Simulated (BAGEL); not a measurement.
**triplet C6H12: levels of theory compared**

Aim: a comparison of 3 runs (UHF/STO-3G, UHF/3-21G, ROHF/6-31G*) of triplet C6H12. 

The calculation is run with BAGEL 1.2.2.

1 further run of the same task is left out (set aside as unsound or not needed).

## Step 1: The molecule

C6H12: 18 atoms, total charge 0, spin state triplet. As SMILES of the parent species, `C=CC(C)(C)C`. Geometry: relaxed at PBE0-D4/def2-TZVP. This is one conformer, not always the lowest. That shape belongs to the parent species and isn't relaxed for this state.

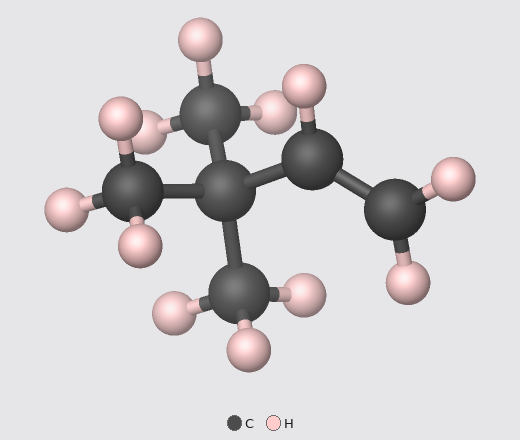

The structure, seen from a chosen angle (carbon dark grey, hydrogen pink).

## Step 2: The energy at UHF/STO-3G (density fitting with cc-pvqz-jkfit) (run 1)

The input, job.json:

```json
{ "bagel" : [

{
  "title" : "molecule",
  "basis" : "sto-3g",
  "df_basis" : "cc-pvqz-jkfit",
  "angstrom" : true,
  "geometry" : [
    { "atom" : "C", "xyz" : [    1.145910,   -1.346510,    1.456160 ] },
    { "atom" : "C", "xyz" : [    1.095070,   -0.302190,    0.641860 ] },
    { "atom" : "C", "xyz" : [   -0.082800,    0.174140,   -0.163670 ] },
    { "atom" : "C", "xyz" : [    0.315060,    0.164020,   -1.642580 ] },
    { "atom" : "C", "xyz" : [   -0.398360,    1.612510,    0.257140 ] },
    { "atom" : "C", "xyz" : [   -1.315200,   -0.696500,    0.037360 ] },
    { "atom" : "H", "xyz" : [    2.056890,   -1.595640,    1.987900 ] },
    { "atom" : "H", "xyz" : [    0.290970,   -1.991360,    1.625850 ] },
    { "atom" : "H", "xyz" : [    1.992950,    0.303540,    0.518000 ] },
    { "atom" : "H", "xyz" : [    1.201620,    0.780100,   -1.815670 ] },
    { "atom" : "H", "xyz" : [   -0.495910,    0.560710,   -2.259940 ] },
    { "atom" : "H", "xyz" : [    0.538340,   -0.850810,   -1.980120 ] },
    { "atom" : "H", "xyz" : [    0.472260,    2.260780,    0.125820 ] },
    { "atom" : "H", "xyz" : [   -1.214080,    2.018210,   -0.347990 ] },
    { "atom" : "H", "xyz" : [   -0.695920,    1.655930,    1.307490 ] },
    { "atom" : "H", "xyz" : [   -2.145180,   -0.316650,   -0.563740 ] },
    { "atom" : "H", "xyz" : [   -1.634010,   -0.700950,    1.082640 ] },
    { "atom" : "H", "xyz" : [   -1.127640,   -1.729330,   -0.266510 ] }
  ]
},
{
  "title" : "uhf",
  "nopen" : 2
},
{
  "title" : "print",
  "file" : "orbitals.molden",
  "orbitals" : true
}

]}
```

On the command line:

```console
$ BAGEL_NUM_THREADS=1 BAGEL job.json > job.out
```

Log:

```text
* using 1 threads per process

  ===============================================================
  ===============================================================

  *** Geometry ***

  { "atom" : "C", "xyz" : [      2.165456,     -2.544535,      2.751744 ] },
  { "atom" : "C", "xyz" : [      2.069382,     -0.571056,      1.212940 ] },
  { "atom" : "C", "xyz" : [     -0.156469,      0.329077,     -0.309291 ] },
  { "atom" : "C", "xyz" : [      0.595377,      0.309953,     -3.104026 ] },
  { "atom" : "C", "xyz" : [     -0.752791,      3.047202,      0.485924 ] },
  { "atom" : "C", "xyz" : [     -2.485368,     -1.316194,      0.070600 ] },
[... 10 lines of this table left out ...]
  { "atom" : "H", "xyz" : [     -3.087831,     -1.324604,      2.045893 ] },
  { "atom" : "H", "xyz" : [     -2.130931,     -3.267960,     -0.503631 ] },

  Number of auxiliary basis functions:     1248

  Since a DF basis is specified, we compute 2- and 3-index integrals:
    o Being stored without compression. Storage requirement is 0.018 GB

  Number of basis functions:       42
  Number of electrons      :       48

    * METHOD: MOLECULE                             2.33

  *** Open-shell HF ***

  === Nuclear Repulsion ===
   248.1122719094

      * DIIS with orbital gradients will be used.

  === UHF iteration (sto-3g) ===
      0       -231.18838237          0.01580680           0.33
      1       -231.25156333          0.00490774           0.32
      2       -231.25886573          0.00155224           0.32
      3       -231.26008819          0.00046627           0.32
      4       -231.26034735          0.00007804           0.32
      5       -231.26040545          0.00001157           0.32
[... 6 lines of this table left out ...]
     12       -231.26042258          0.00000001           0.32
     13       -231.26042258          0.00000000           0.31
    * SCF iteration converged.

    * S^2 (UHF) is 2.0225

    * Permanent dipole moment:
           (    0.011168,    -0.000042,     0.004304) a.u.

    * METHOD: UHF                                  4.78

    * METHOD: PRINT                                0.00

  ===============================================================
```

Wall time 7.5 s (1 thread of Arm Neoverse V1, shared host); peak memory 0.15 GiB.

## Step 3: A single-point energy at UHF/3-21G (density fitting with cc-pvqz-jkfit) (run 2)

The input, calc.json:

```json
{ "bagel": [

{
  "title": "molecule",
  "basis": "3-21g",
  "df_basis": "cc-pvqz-jkfit",
  "angstrom": true,
  "geometry": [
    { "atom": "C", "xyz": [       1.145910,      -1.346510,       1.456160 ] },
    { "atom": "C", "xyz": [       1.095070,      -0.302190,       0.641860 ] },
    { "atom": "C", "xyz": [      -0.082800,       0.174140,      -0.163670 ] },
    { "atom": "C", "xyz": [       0.315060,       0.164020,      -1.642580 ] },
    { "atom": "C", "xyz": [      -0.398360,       1.612510,       0.257140 ] },
    { "atom": "C", "xyz": [      -1.315200,      -0.696500,       0.037360 ] },
    { "atom": "H", "xyz": [       2.056890,      -1.595640,       1.987900 ] },
    { "atom": "H", "xyz": [       0.290970,      -1.991360,       1.625850 ] },
    { "atom": "H", "xyz": [       1.992950,       0.303540,       0.518000 ] },
    { "atom": "H", "xyz": [       1.201620,       0.780100,      -1.815670 ] },
    { "atom": "H", "xyz": [      -0.495910,       0.560710,      -2.259940 ] },
    { "atom": "H", "xyz": [       0.538340,      -0.850810,      -1.980120 ] },
    { "atom": "H", "xyz": [       0.472260,       2.260780,       0.125820 ] },
    { "atom": "H", "xyz": [      -1.214080,       2.018210,      -0.347990 ] },
    { "atom": "H", "xyz": [      -0.695920,       1.655930,       1.307490 ] },
    { "atom": "H", "xyz": [      -2.145180,      -0.316650,      -0.563740 ] },
    { "atom": "H", "xyz": [      -1.634010,      -0.700950,       1.082640 ] },
    { "atom": "H", "xyz": [      -1.127640,      -1.729330,      -0.266510 ] }
  ]
},

{
  "title": "uhf",
  "nopen": 2
},

{
  "title": "print",
  "file": "orbitals.molden",
  "orbitals": true
}

]}
```

On the command line:

```console
$ BAGEL_NUM_THREADS=1 BAGEL calc.json > calc.out
```

Log:

```text
* using 1 threads per process

  ===============================================================
  ===============================================================

  *** Geometry ***

  { "atom" : "C", "xyz" : [      2.165456,     -2.544535,      2.751744 ] },
  { "atom" : "C", "xyz" : [      2.069382,     -0.571056,      1.212940 ] },
  { "atom" : "C", "xyz" : [     -0.156469,      0.329077,     -0.309291 ] },
  { "atom" : "C", "xyz" : [      0.595377,      0.309953,     -3.104026 ] },
  { "atom" : "C", "xyz" : [     -0.752791,      3.047202,      0.485924 ] },
  { "atom" : "C", "xyz" : [     -2.485368,     -1.316194,      0.070600 ] },
[... 10 lines of this table left out ...]
  { "atom" : "H", "xyz" : [     -3.087831,     -1.324604,      2.045893 ] },
  { "atom" : "H", "xyz" : [     -2.130931,     -3.267960,     -0.503631 ] },

  Number of auxiliary basis functions:     1248

  Since a DF basis is specified, we compute 2- and 3-index integrals:
    o Being stored without compression. Storage requirement is 0.061 GB

  Number of basis functions:       78
  Number of electrons      :       48

    * METHOD: MOLECULE                             2.37

  *** Open-shell HF ***

  === Nuclear Repulsion ===
   248.1122719094

      * DIIS with orbital gradients will be used.

  === UHF iteration (3-21g) ===
      0       -232.59816886          0.02988181           0.65
      1       -232.72984314          0.00758394           0.64
      2       -232.74456731          0.00320148           0.63
      3       -232.74687540          0.00092551           0.62
      4       -232.74761334          0.00021927           0.61
      5       -232.74771290          0.00008731           0.64
[... 8 lines of this table left out ...]
     14       -232.74774940          0.00000002           0.64
     15       -232.74774940          0.00000001           0.63
    * SCF iteration converged.

    * S^2 (UHF) is 2.0210

    * Permanent dipole moment:
           (    0.011068,     0.004646,     0.000752) a.u.

    * METHOD: UHF                                 10.62

    * METHOD: PRINT                                0.01

  ===============================================================
```

It took 13 s on 1 thread of Arm Neoverse V1, shared host; peak memory 0.27 GiB.

## Step 4: The energy at ROHF/6-31G(d) (density fitting with cc-pvqz-jkfit, spherical functions) (run 3)

The input, input.json:

```json
{ "bagel" : [

{
  "title" : "molecule",
  "basis" : "6-31gs.json",
  "df_basis" : "cc-pvqz-jkfit",
  "angstrom" : true,
  "geometry" : [
    { "atom" : "C", "xyz" : [    1.145910,   -1.346510,    1.456160 ] },
    { "atom" : "C", "xyz" : [    1.095070,   -0.302190,    0.641860 ] },
    { "atom" : "C", "xyz" : [   -0.082800,    0.174140,   -0.163670 ] },
    { "atom" : "C", "xyz" : [    0.315060,    0.164020,   -1.642580 ] },
    { "atom" : "C", "xyz" : [   -0.398360,    1.612510,    0.257140 ] },
    { "atom" : "C", "xyz" : [   -1.315200,   -0.696500,    0.037360 ] },
    { "atom" : "H", "xyz" : [    2.056890,   -1.595640,    1.987900 ] },
    { "atom" : "H", "xyz" : [    0.290970,   -1.991360,    1.625850 ] },
    { "atom" : "H", "xyz" : [    1.992950,    0.303540,    0.518000 ] },
    { "atom" : "H", "xyz" : [    1.201620,    0.780100,   -1.815670 ] },
    { "atom" : "H", "xyz" : [   -0.495910,    0.560710,   -2.259940 ] },
    { "atom" : "H", "xyz" : [    0.538340,   -0.850810,   -1.980120 ] },
    { "atom" : "H", "xyz" : [    0.472260,    2.260780,    0.125820 ] },
    { "atom" : "H", "xyz" : [   -1.214080,    2.018210,   -0.347990 ] },
    { "atom" : "H", "xyz" : [   -0.695920,    1.655930,    1.307490 ] },
    { "atom" : "H", "xyz" : [   -2.145180,   -0.316650,   -0.563740 ] },
    { "atom" : "H", "xyz" : [   -1.634010,   -0.700950,    1.082640 ] },
    { "atom" : "H", "xyz" : [   -1.127640,   -1.729330,   -0.266510 ] }
  ]
},
{ "title" : "rohf", "nopen" : 2 },
{ "title" : "print", "file" : "orbitals.molden", "orbitals" : true }

]}
```

The basis set 6-31G* is read from a file made from the Basis Set Exchange's data (not shown).

On the command line:

```console
$ BAGEL_NUM_THREADS=1 BAGEL input.json > input.out
```

Log:

```text
* using 1 threads per process

  ===============================================================
  ===============================================================

  *** Geometry ***

  { "atom" : "C", "xyz" : [      2.165456,     -2.544535,      2.751744 ] },
  { "atom" : "C", "xyz" : [      2.069382,     -0.571056,      1.212940 ] },
  { "atom" : "C", "xyz" : [     -0.156469,      0.329077,     -0.309291 ] },
  { "atom" : "C", "xyz" : [      0.595377,      0.309953,     -3.104026 ] },
  { "atom" : "C", "xyz" : [     -0.752791,      3.047202,      0.485924 ] },
  { "atom" : "C", "xyz" : [     -2.485368,     -1.316194,      0.070600 ] },
[... 10 lines of this table left out ...]
  { "atom" : "H", "xyz" : [     -3.087831,     -1.324604,      2.045893 ] },
  { "atom" : "H", "xyz" : [     -2.130931,     -3.267960,     -0.503631 ] },

  Number of auxiliary basis functions:     1248

  Since a DF basis is specified, we compute 2- and 3-index integrals:
    o Being stored without compression. Storage requirement is 0.116 GB

  Number of basis functions:      108
  Number of electrons      :       48

    * METHOD: MOLECULE                             2.62

  *** Open-shell HF ***

  === Nuclear Repulsion ===
   248.1122719094

      * DIIS with orbital gradients will be used.

  === ROHF iteration (6-31gs.json) ===
      0       -233.83537091          0.02602149           0.93
      1       -234.00540149          0.00829827           0.96
      2       -234.02655644          0.00366669           0.96
      3       -234.03028706          0.00100792           0.96
      4       -234.03092521          0.00026989           0.96
      5       -234.03102705          0.00009550           0.96
[... 6 lines of this table left out ...]
     12       -234.03104794          0.00000001           0.92
     13       -234.03104794          0.00000001           0.94
    * SCF iteration converged.

    * S^2 (ROHF) is 2.0000

    * Permanent dipole moment:
           (   -0.004674,     0.007010,    -0.006980) a.u.

    * METHOD: ROHF                                14.19

    * METHOD: PRINT                                0.03

  ===============================================================
```

Wall time 17 s (1 thread of Arm Neoverse V1, shared host); peak memory 0.38 GiB.

## Step 5: All runs side by side

```csv
run,level,energy (Eh),dipole moment (D),⟨S²⟩,wall time
1,UHF/STO-3G (density fitting with cc-pvqz-jkfit),-231.260423,0.03,2.022,7.5 s
2,UHF/3-21G (density fitting with cc-pvqz-jkfit),-232.747749,0.03,2.021,13 s
3,"ROHF/6-31G* (density fitting with cc-pvqz-jkfit, spherical functions)",-234.031048,0.03,2.000,17 s
```

## Step 6: Outcome

| quantity | value |
| --- | --- |
| run 3: total energy | -234.03105 Eh |
| run 3: dipole moment | 0.03 D |
| run 3: ⟨S²⟩ | 2.000 |

What this shows: In run 1 the basis is minimal, so the values are rough. All runs together took 38 s, the longest 17 s.
